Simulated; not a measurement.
## Electronic structure of C$_{3}$H$_{10}$Cl$_{2}$HfN$_{2}$ in real space

Input

```
crystal:
  periodic: [false, false, false]
  atoms:
    - {symbol: Hf, position_ang: [0.381258, -1.264883, 0.097871]}
    - {symbol: N, position_ang: [1.359181, 0.001527, -1.406728]}
    - {symbol: C, position_ang: [0.687812, 0.443100, -2.619694]}
    - {symbol: N, position_ang: [-0.679955, -0.237879, 1.386330]}
    - {symbol: C, position_ang: [-1.604233, -0.077945, 2.465877]}
    - {symbol: C, position_ang: [-0.086179, 0.917574, 0.743147]}
    - {symbol: H, position_ang: [0.858730, 0.659791, -0.409153]}
    - {symbol: Cl, position_ang: [2.172906, -2.341175, 1.205554]}
    - {symbol: Cl, position_ang: [-1.085782, -2.698521, -1.083960]}
    - {symbol: H, position_ang: [2.360191, -0.090134, -1.522525]}
    - {symbol: H, position_ang: [-0.346794, 0.709519, -2.380642]}
    - {symbol: H, position_ang: [1.162240, 1.331920, -3.046418]}
    - {symbol: H, position_ang: [0.650637, -0.336790, -3.385594]}
    - {symbol: H, position_ang: [-1.954215, -1.053007, 2.811468]}
    - {symbol: H, position_ang: [-2.478561, 0.509971, 2.156675]}
    - {symbol: H, position_ang: [-1.139097, 0.440865, 3.314411]}
    - {symbol: H, position_ang: [-0.821068, 1.581043, 0.266257]}
    - {symbol: H, position_ang: [0.562931, 1.505225, 1.407124]}
basis:
  gaussian: {orbitals: def2-TZVPP}
hamiltonian: {xc: pbe0, dispersion: d4}
output: {orbitals: {seedname: orbitals}}
```

Command:

```sh
dft run in.yaml --threads 4 --pin off --events-out ev --progress --plain --max-ram 66560MiB --backend cuda --devices 0, --max-vram 37GiB
```

A transition-state structure; geometry: PBE0-D4/def2-TZVP; core potentials replace the inner electrons of Hf.

These are results of an electronic-structure code, RKS PBE0-D4/def2-TZVPP, not measurements.

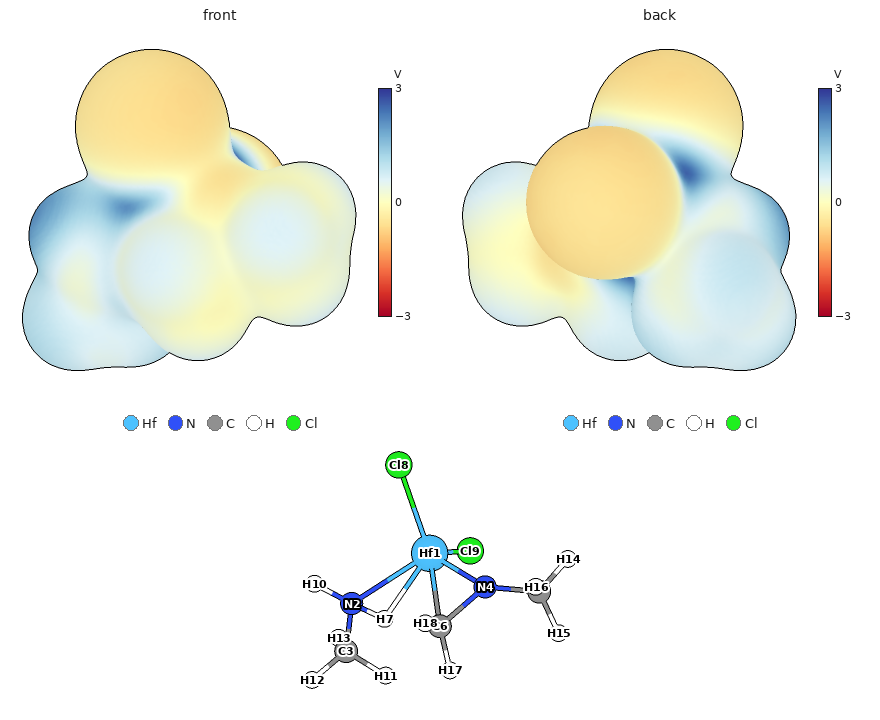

Figure 1. The molecular electrostatic potential painted on the density surface at 0.002 e/bohr³, seen from the front and from behind; the colour scale runs from red (negative) to blue (positive). The bare structure is drawn below in the same view.

**Describe the electrostatic potential map.**

The most negative region (about −0.7 V) lies over Cl8 and Cl9, the most positive (about +2.5 V) over Hf1.

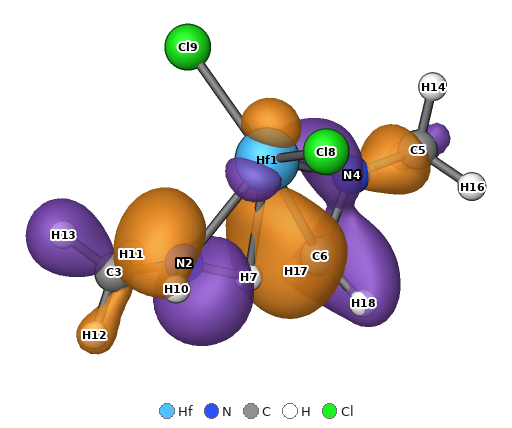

Figure 2. The HOMO−1 at ±0.1 Å⁻³ᐟ² (orange and purple are the two phases), seen at an oblique angle.

**What is the character of this orbital?**

It lies mainly on N2 (about 30 %), C6 (about 25 %), Hf1 (about 10 %) and N4 (about 5 %). Its energy is −6.63 eV.

A run of the PBE0-D4/def2-TZVPP calculation behind this (18 atoms in its input) needed 7.5 s of wall time on one NVIDIA H100 GPU, with 4 threads of AMD EPYC 7R13. The host and GPU were shared with other jobs. The program was a development build.
